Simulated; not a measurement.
## Rb3ScP2: geometry relaxation (part 1 of 3)

Rb3ScP2 (Immm, 6 atoms in the cell), computed with DFT, PBEsol, plane waves, PAW, no spin polarisation.

The structure was built on a prototype by a generator; it need not be a known phase.

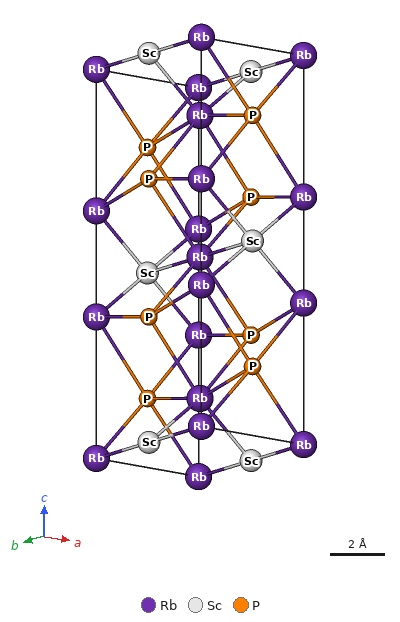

The starting structure (ball-and-stick view of the cell 2 times as large as that of the calculation, set on its symmetry axes, seen at an oblique angle). Near neighbours in the crystal (not all of them lie inside the picture): Rb has 4 P at 3.32 to 3.71 Å and 2 Sc at 3.17 to 3.26 Å; Sc has 6 Rb at 3.17 to 3.26 Å; P has 6 Rb at 3.32 to 3.71 Å.

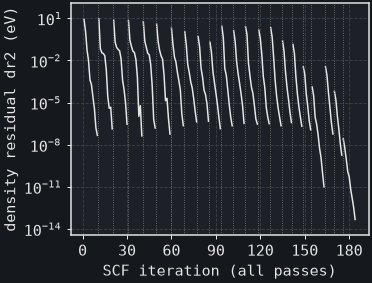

Convergence of the self-consistent field: density residual dr2 against the SCF iteration. The dotted lines part the SCF passes of the relaxation: geometry steps, rejected trials and re-solves on a re-selected basis. The 22 passes take 6 to 10 iterations each, 184 in all.

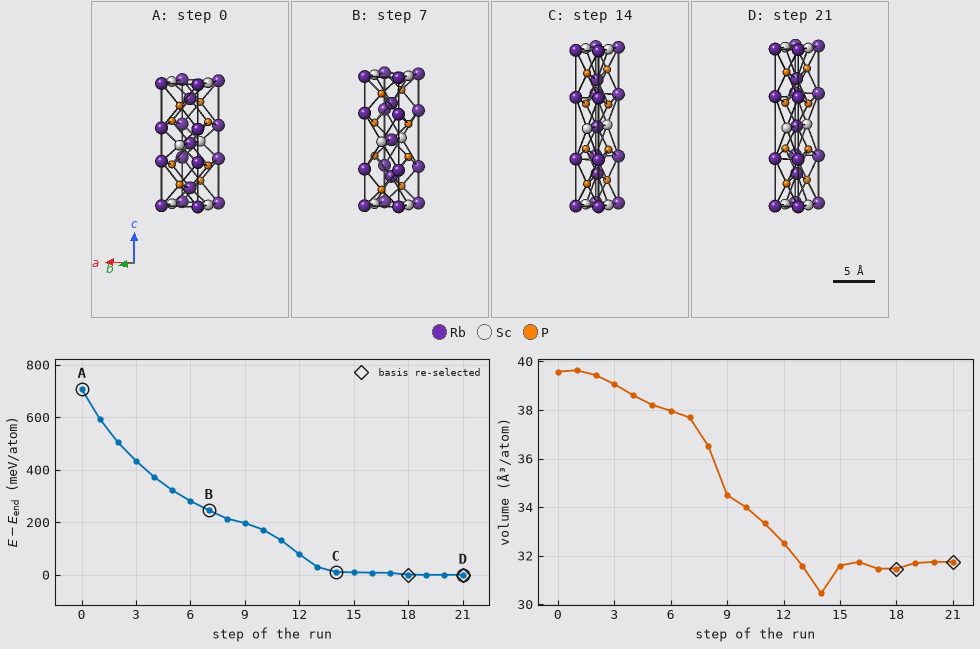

Frames of the relaxation (ball-and-stick view of the cell 2 times as large as that of the calculation, set on its symmetry axes, seen at an oblique angle) above the curves, on which the letters mark them (the first geometry is step 0 here and step 1 in the log).

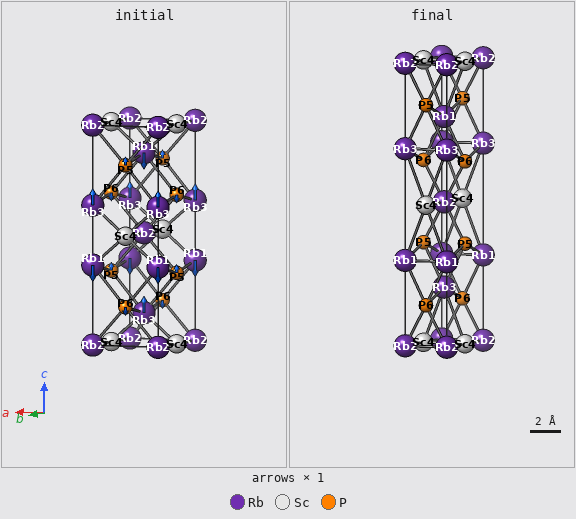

Before (left) and after (right) the relaxation, at one scale (ball-and-stick view of the cell 2 times as large as that of the calculation, set on its symmetry axes, seen at an oblique angle). The blue arrows give the displacements (without the part carried along by the change of the cell), at true length. Over 19 geometry steps the energy falls by 708 meV per atom. Largest force component: 1.9 eV/Å at the start, 0.00048 eV/Å at the end. The pressure goes from 0.05 to 0.00 GPa. 1 further SCF at an unchanged geometry re-selected the plane-wave basis for the new cell. The largest moves relative to the cell, 1.19 Å, are those of Rb1 and Rb3. Largest moves by element: Rb 1.19 Å, P 0.62 Å. Sc stays in place. The volume changes by −19.8 %, with a 4.840 → 3.073 Å (−36.5 %), b 6.514 → 6.406 Å (−1.7 %), c 15.065 → 19.351 Å (+28.4 %). Among the contacts that change: Rb1–Rb1 4.840 → 3.073 Å, Sc4–Sc4 4.840 → 3.073 Å, Rb1–Sc4 3.174 → 4.123 Å, Rb2–P5 3.605 → 3.208 Å. New bonds form: Sc4–Sc4 (4.84 → 3.07 Å). Among the angles that change: Sc4–Rb1–Sc4 99.3° → 43.8°, Rb1–Sc4–Rb1 99.3° → 43.8°, Rb1–Sc4–Rb3 80.7° → 136.2°. The space group stays Immm (No. 71). The energy change given includes the shifts at the re-selections in mid-walk, which come without any move. A last SCF at the same geometry on a re-selected plane-wave basis shifts the energy by next to nothing (0.0 meV per atom). (Atoms are counted from 1 in the order of the input.)

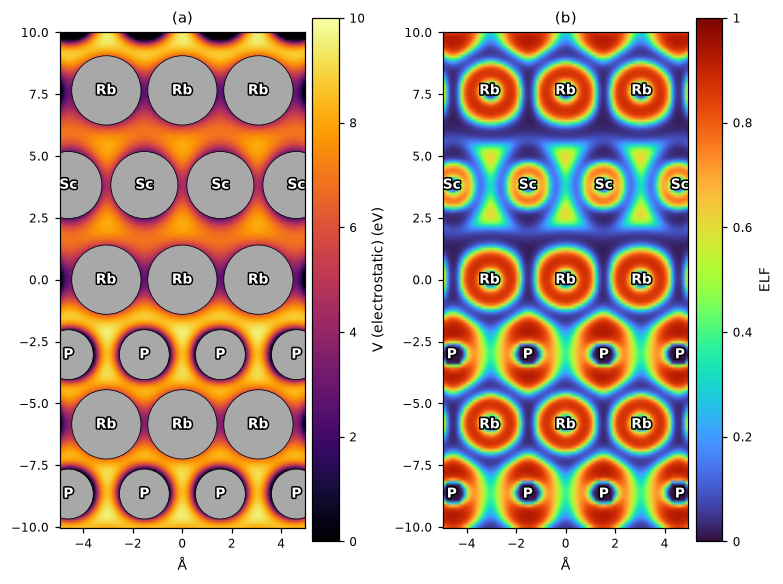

(a) electrostatic potential energy of an electron; (b) ELF on the (010) plane of the conventional cell. Grey discs, where drawn, cover atomic cores. The section cuts through Rb, Sc and P sites. Rb–Rb (3.07 Å): the ELF is about 0.05 at the midpoint. Sc–Sc (3.07 Å): the ELF is about 0.30 at the midpoint. Rb–P (3.21 Å): the ELF peaks at about 0.90 in the valence shell of P, 0.8 Å from its nucleus, and drops to about 0.10 between the two atoms (ionic bonding with no shared pair). Rb–P (3.40 Å): the ELF peaks at about 0.90 in the valence shell of P, 0.9 Å from its nucleus, and drops to about 0.10 between the two atoms (a contact without a shared pair). The strong features right at Rb and Sc lie inside the PAW spheres (semicore, d or f shells) and say nothing about bonding. Outside the cores the potential energy rises away from the atoms and is highest about 1.7 Å from the nearest atoms; outside the discs it spans about 9 eV, and its zero is arbitrary. Core electrons are frozen (PAW), so the fields are smoothed inside the atomic spheres.

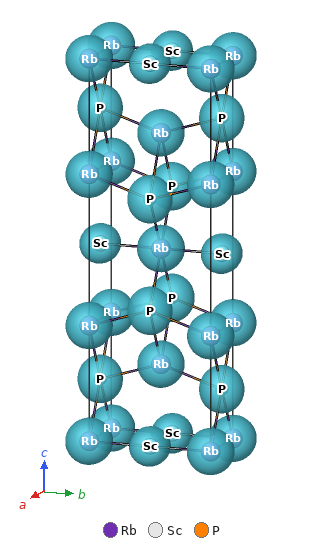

Isosurface of the valence pseudo-density at 0.3 e/Å³ (cyan), seen slightly off an axis. Sticks mark near contacts. The outline is the cell set on symmetry axes. At this value the density breaks into separate islands; it holds about 70 % of the electrons treated as valence (semicore included). It is pinched off along the Rb–Rb (3.07 Å), Sc–Sc (3.07 Å), Rb–Sc (3.20 Å) and Rb–P (3.21 Å) contacts. On the grid the lowest density along these lines, outside the cores, is 0.11 e/Å³ (Rb–Rb, 3.07 Å), 0.16 e/Å³ (Sc–Sc, 3.07 Å), 0.07 e/Å³ (Rb–Sc, 3.20 Å) and 0.12 e/Å³ (Rb–P, 3.21 Å).

The input and output of the run follow.

## Input
```yaml
crystal:
  lattice:
    - [-2.41982151, 3.25710164, 7.53255925]
    - [2.41982151, -3.25710164, 7.53255925]
    - [2.41982151, 3.25710164, -7.53255925]
  atoms:
    - { symbol: Rb, position: [0.363655, 0.363655, 0.0] }
    - { symbol: Rb, position: [0.0, 0.0, 0.0] }
    - { symbol: Rb, position: [0.636345, 0.636345, 0.0] }
    - { symbol: Sc, position: [0.5, 0.0, 0.5] }
    - { symbol: P, position: [0.822659, 0.322659, 0.5] }
    - { symbol: P, position: [0.177341, 0.677341, 0.5] }
kpoints:
  mp_grid: { grid: [6, 6, 6] }
hamiltonian:
  xc: pbesol
scf:
  occupations: { method: fermi_dirac, width: 0.03 }
relax:
  f_tol: 0.01
  cell: {}
  max_steps: 120
output:
  write_density: true
  write_potential: true
  elf: true
  volumetric_format: npy
```

Run as:
```bash
dft run input.yaml --threads 2 --pin off --max-ram 2211MiB --backend cpu --events-out ev --progress --plain --runs-dir out
```

## Output
```
Engine: dft, x86_64-unknown-linux-gnu
Pseudopotentials: kind: paw
Pseudopotential: Rb, paw, valence charge 9, recommended cutoff 420 eV (normal), Rb.paw
Pseudopotential: Sc, paw, valence charge 11, recommended cutoff 420 eV (normal), Sc.paw
Pseudopotential: P, paw, valence charge 5, recommended cutoff 420 eV (normal), P.paw
Functional definition: PBEsol
  exchange = pbesol_x
  correlation = pbesol_c
Crystal: 6 atoms, lattice volume = 237.475 Å³
Basis set: ecut = 420 eV, 4619 PW (Γ), exchange–correlation on 120×120×120 points (8 copies of the dense FFT grid, shifted against one another)
Bands: 30, of which v1, the nominal top of the filled ones, is band 24 counted from 1 (23 counted from 0)
Symmetry: 8 space group operations
Space group: Immm (ITA 71), of the structure as read, at distance tolerance 6.2e-5 Å
k-points: 46 of 216
Non-local potential: Rb, projectors of the file, l = 0: 3, l = 1: 2, l = 2: 2
Non-local potential: Sc, projectors of the file, l = 0: 3, l = 1: 2, l = 2: 3, l = 3: 1
Non-local potential: P, projectors of the file, l = 0: 2, l = 1: 2, l = 2: 2
PAW form: soft (Blöchl's): semilocal exchange-correlation on the pseudo side does not see the compensation charge
PAW frozen core: Rb, regenerated for the run's functional, and the local potential with it (the file was generated under x = pbe(κ = 0.804, μ = 0.2195149727645171), c = pbe(β = 0.06672455060314922))
PAW frozen core: Sc, regenerated for the run's functional, and the local potential with it (the file was generated under x = pbe(κ = 0.804, μ = 0.2195149727645171), c = pbe(β = 0.06672455060314922))
PAW frozen core: P, regenerated for the run's functional, and the local potential with it (the file was generated under x = pbe(κ = 0.804, μ = 0.2195149727645171), c = pbe(β = 0.06672455060314922))
PAW one-centre angular grid: Rb, 110 points (default); XC on 64 Gauss nodes
PAW one-centre angular grid: Sc, 590 points (default); XC on 64 Gauss nodes
PAW one-centre angular grid: P, 110 points (default); XC on 64 Gauss nodes
Initial density: superposition of atomic densities (neutral atoms: chi_scale 0, normalization atom), corrected by the library's trained network
Initial wavefunctions: pseudopotential atomic-orbital guess
Functional: x = pbesol(κ = 0.804, μ = 0.12345679012345678), c = pbesol(β = 0.046)
SCF iter   1: F=—  HF=-13234.823611 eV  |F-HF|=—  |Δ(HF+E_count)|=         —  Δρ=2.89e-2  dr2=8.37e0  ethr=1.77e-3  ⟨swp⟩=9.1  Hψ=7427  notcnv=0
preconditioner: auto → Kerker (q_TF=auto, 2.090 Å⁻¹)  [metal: Δε(μ)=0.007 eV  Ē_g=7.373 eV  σ=0.030 eV  W_gap=0.06  n_scr=34 (ndim 8)  ℏωp=14.1 eV  f_vac=0.000  D(μ)=19.56/eV (n_scr^D=218)]
SCF iter   2: F=—  HF=-13234.683763 eV  |F-HF|=—  |Δ(HF+E_count)|=   1.40e-1  Δρ=1.21e-2  dr2=1.18e0  ethr=1.77e-3  ⟨swp⟩=2.0  Hψ=1846  notcnv=0
SCF iter   3: F=—  HF=-13234.664426 eV  |F-HF|=—  |Δ(HF+E_count)|=   1.93e-2  Δρ=3.78e-3  dr2=5.73e-2  ethr=1.77e-3  ⟨swp⟩=1.0  Hψ=1384  notcnv=0
SCF iter   4: F=—  HF=-13234.662844 eV  |F-HF|=—  |Δ(HF+E_count)|=   1.58e-3  Δρ=1.62e-3  dr2=1.02e-2  ethr=1.19e-4  ⟨swp⟩=2.5  Hψ=1980  notcnv=0
SCF iter   5: F=—  HF=-13234.662473 eV  |F-HF|=—  |Δ(HF+E_count)|=   3.71e-4  Δρ=3.45e-4  dr2=4.14e-4  ethr=2.12e-5  ⟨swp⟩=2.0  Hψ=1588  notcnv=0
SCF iter   6: F=—  HF=-13234.662469 eV  |F-HF|=—  |Δ(HF+E_count)|=   3.72e-6  Δρ=2.19e-4  dr2=1.89e-4  ethr=8.62e-7  ⟨swp⟩=2.0  Hψ=2454  notcnv=0
SCF iter   7: F=—  HF=-13234.662465 eV  |F-HF|=—  |Δ(HF+E_count)|=   3.82e-6  Δρ=7.91e-5  dr2=2.44e-5  ethr=3.94e-7  ⟨swp⟩=1.4  Hψ=1406  notcnv=0
SCF iter   8: F=—  HF=-13234.662446 eV  |F-HF|=—  |Δ(HF+E_count)|=   1.92e-5  Δρ=2.74e-5  dr2=3.85e-6  ethr=5.09e-8  ⟨swp⟩=2.0  Hψ=1690  notcnv=0
SCF iter   9: F=—  HF=-13234.662447 eV  |F-HF|=—  |Δ(HF+E_count)|=   6.59e-7  Δρ=6.65e-6  dr2=1.57e-7  ethr=8.01e-9  ⟨swp⟩=2.0  Hψ=1565  notcnv=0
SCF iter  10: F=-13234.662447 eV  HF=-13234.662447 eV  |F-HF|=2.73e-8  |Δ(HF+E_count)|=   3.76e-8  Δρ=2.38e-6  dr2=4.60e-8  ethr=2.08e-10  ⟨swp⟩=10.7  Hψ=9722  notcnv=0
SCF 1 converged in 10 iterations: F = -13234.662447 eV  dr2 = 4.60e-8
  greatest PAW one-centre occupation: 0.998 electrons in one spin orbital (limit 2), on the Sc atom at site 3 (counted from 0), in its partial waves of l = 0
relax step   1: F+E_penalty+E_count = -13234.66244665 eV  Δ(F+E_penalty+E_count) = +0.000e0 eV  max|allowed force component| = 1.854e0 eV/Å  Δτ_max = 0.0000 Å  P = +0.053 GPa  Ω = 237.475 Å³  (10 SCF iters, dr2 threshold 1.00e-7 eV, accepted)
Crystal: 6 atoms, lattice volume = 237.798 Å³
Basis set: ecut = 420 eV, 4647 PW (Γ), exchange–correlation on 120×120×120 points (8 copies of the dense FFT grid, shifted against one another)
Initial density: handed on by an earlier stage of this run
Initial wavefunctions: those handed on with the density
SCF iter   1: F=—  HF=-13235.735368 eV  |F-HF|=—  |Δ(HF+E_count)|=         —  Δρ=2.81e-2  dr2=9.03e0  ethr=3.10e-3  ⟨swp⟩=7.6  Hψ=5837  notcnv=0
preconditioner: auto → Kerker (q_TF=auto, 2.090 Å⁻¹)  [metal: Δε(μ)=0.002 eV  Ē_g=7.652 eV  σ=0.030 eV  W_gap=0.01  n_scr=34 (ndim 8)  ℏωp=14.0 eV  f_vac=0.000  D(μ)=12.10/eV (n_scr^D=102)]
SCF iter   2: F=—  HF=-13235.353341 eV  |F-HF|=—  |Δ(HF+E_count)|=   3.82e-1  Δρ=2.87e-3  dr2=6.95e-2  ethr=3.10e-3  ⟨swp⟩=2.2  Hψ=1988  notcnv=0
SCF iter   3: F=—  HF=-13235.349270 eV  |F-HF|=—  |Δ(HF+E_count)|=   4.07e-3  Δρ=2.47e-3  dr2=3.53e-2  ethr=1.45e-4  ⟨swp⟩=2.6  Hψ=1940  notcnv=0
SCF iter   4: F=—  HF=-13235.348828 eV  |F-HF|=—  |Δ(HF+E_count)|=   4.41e-4  Δρ=1.84e-3  dr2=3.11e-2  ethr=7.36e-5  ⟨swp⟩=2.0  Hψ=1708  notcnv=0
SCF iter   5: F=—  HF=-13235.348214 eV  |F-HF|=—  |Δ(HF+E_count)|=   6.15e-4  Δρ=1.45e-3  dr2=2.18e-2  ethr=6.49e-5  ⟨swp⟩=1.1  Hψ=1384  notcnv=0
SCF iter   6: F=—  HF=-13235.347508 eV  |F-HF|=—  |Δ(HF+E_count)|=   7.05e-4  Δρ=4.78e-4  dr2=2.18e-3  ethr=4.55e-5  ⟨swp⟩=1.2  Hψ=1397  notcnv=0
SCF iter   7: F=—  HF=-13235.347401 eV  |F-HF|=—  |Δ(HF+E_count)|=   1.08e-4  Δρ=5.46e-5  dr2=2.77e-5  ethr=4.55e-6  ⟨swp⟩=1.7  Hψ=1453  notcnv=0
SCF iter   8: F=—  HF=-13235.347370 eV  |F-HF|=—  |Δ(HF+E_count)|=   3.02e-5  Δρ=3.44e-5  dr2=3.89e-6  ethr=5.77e-8  ⟨swp⟩=2.6  Hψ=2305  notcnv=0
SCF iter   9: F=—  HF=-13235.347370 eV  |F-HF|=—  |Δ(HF+E_count)|=   2.19e-7  Δρ=2.59e-5  dr2=4.72e-6  ethr=1.25e-9  ⟨swp⟩=11.4  Hψ=10564  notcnv=0
SCF iter  10: F=-13235.347370 eV  HF=-13235.347370 eV  |F-HF|=8.45e-8  |Δ(HF+E_count)|=   1.06e-7  Δρ=4.79e-6  dr2=1.35e-7  ethr=1.25e-9  ⟨swp⟩=9.3  Hψ=9832  notcnv=0
SCF 2 converged in 10 iterations: F = -13235.347370 eV  dr2 = 1.35e-7
relax step   2: F+E_penalty+E_count = -13235.34736997 eV  Δ(F+E_penalty+E_count) = -6.849e-1 eV  max|allowed force component| = 1.474e0 eV/Å  Δτ_max = 0.1960 Å  P = -0.149 GPa  Ω = 237.798 Å³  energy of the carried Pulay correction = -1.260e-5 eV  (10 SCF iters, dr2 threshold 6.00e-7 eV, accepted)
[... from here on the SCF iterations and repeated set-up lines of each step are left out, up to the last step ...]
SCF 3 converged in 10 iterations: F = -13235.882825 eV  dr2 = 2.88e-7
relax step   3: F+E_penalty+E_count = -13235.88282469 eV  Δ(F+E_penalty+E_count) = -5.355e-1 eV  max|allowed force component| = 1.096e0 eV/Å  Δτ_max = 0.1950 Å  P = -0.267 GPa  Ω = 236.622 Å³  energy of the carried Pulay correction = +3.338e-5 eV  (10 SCF iters, dr2 threshold 6.00e-7 eV, accepted)
SCF 4 converged in 10 iterations: F = -13236.306704 eV  dr2 = 4.25e-8
```

Run time: the PBEsol relaxation behind this (6 atoms in its input) needed 8.7 min of wall time on 2 threads of Intel Xeon at 2.5 GHz (Skylake/Cascade Lake), with a peak memory of 0.83 GiB. The host was shared, and the program was a development build.
